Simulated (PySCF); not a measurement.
# C3H3F3 (SMILES C=C(F)C(F)F): what the fields show

```xyz
9

C    -1.3628   -0.1319   -0.3073
C    -0.2775    0.4777    0.1258
F    -0.3069    1.7371    0.6027
C     1.1078   -0.1204    0.1503
F     1.4457   -0.5940   -1.0730
F     1.1592   -1.1861    0.9873
H    -1.3009   -1.1366   -0.6824
H    -2.3215    0.3538   -0.2967
H     1.8705    0.6063    0.4680
```

Geometry: GFN2-xTB.

The calculation used PySCF, CAM-B3LYP/def2-SVPD, SCF density, gas phase.

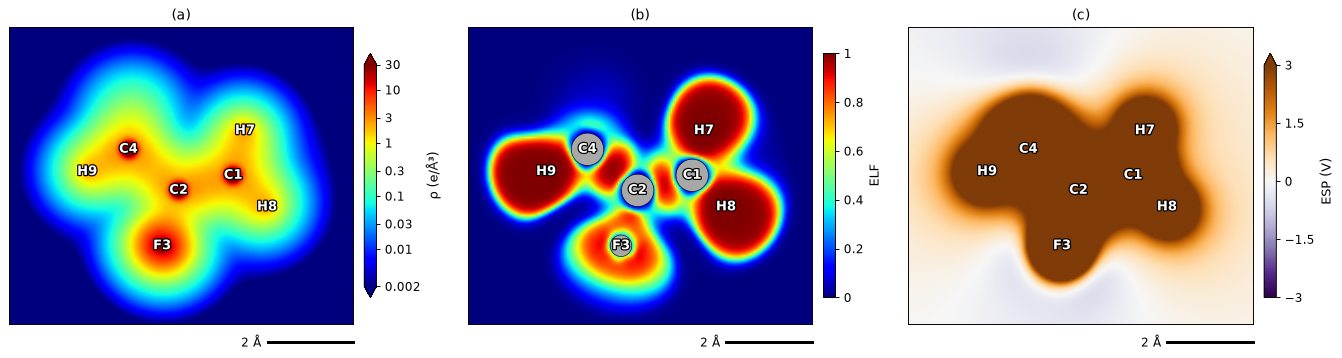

Figure 1. (a) electron density; (b) electron localisation function; (c) electrostatic potential on the plane of atoms C1, C2 and C4. Grey discs cover the atomic cores in the ELF map.

### What does the map show?

The plane passes through C, F and H nuclei.
C–C (1.32 Å): the density is about 2.4 e/Å³ at the midpoint; the ELF peaks at about 0.95 between the atoms; a short, multiple covalent bond.
C–F (1.35 Å): the density is about 2.3 e/Å³ at the midpoint, with its minimum of 1.7 e/Å³ about 0.5 Å from C; the ELF peaks at about 0.85 between the atoms (a shared but strongly polarised pair).
C–H (1.07 Å): ρ at the midpoint is about 2 e/Å³; the ELF climbs to about 1 towards the hydrogen, as it does in any bond to H (an ordinary covalent bond to hydrogen).
C–C (1.51 Å): ρ at the midpoint is about 1.8 e/Å³; the ELF peaks at about 1 between the atoms: a covalent bond.
The ELF also peaks beside F3, away from the bonds: lone-pair regions.
In this plane, outside the dense part of the molecule, the potential is most negative (−0.6 V) near F5, which lies off the plane.

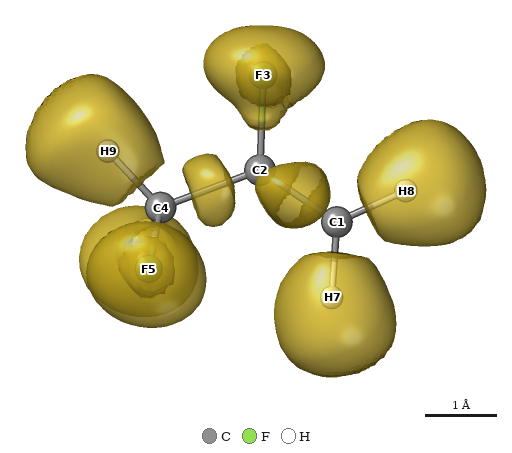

Figure 2. Isosurface of the ELF at 0.75 (yellow), seen across its widest extent. Only the valence region is drawn (cores and ρ < 0.01 e/Å³ removed).

### Identify the bonds, lone pairs and shells in this picture.

The surface consists of two regions between bonded C–C atoms (shared pairs), three regions around hydrogen nuclei and three regions on F in which the atom's valence shell and bonds are merged.

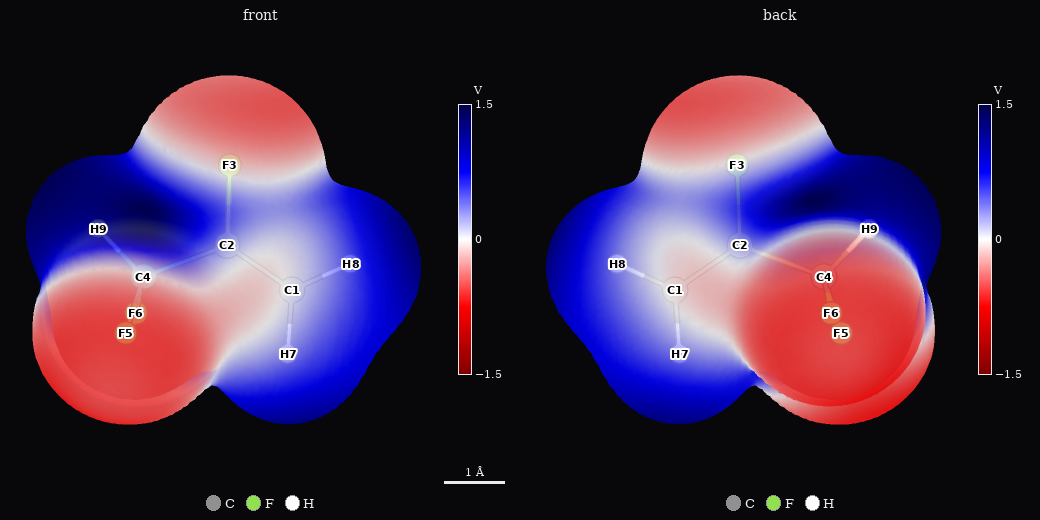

Figure 3. The molecular electrostatic potential painted on the density surface at 0.002 e/bohr³, seen from the front and from behind; the colour scale runs from red (negative) to blue (positive).

### Describe the electrostatic potential map.

The most negative region (about −0.7 V) lies over F5 and F6, the most positive (about +1.4 V) over C2, C4 and H9.

### What dipole moment does the calculation give?

Its dipole moment is 0.95 D.

Run time: the TDDFT CAM-B3LYP/def2-SVPD run behind this (9 atoms in its input) took 34 s of wall time on one thread of Arm Neoverse N1, with a peak memory of 0.64 GiB. The host was shared with other jobs, which can slow a run.
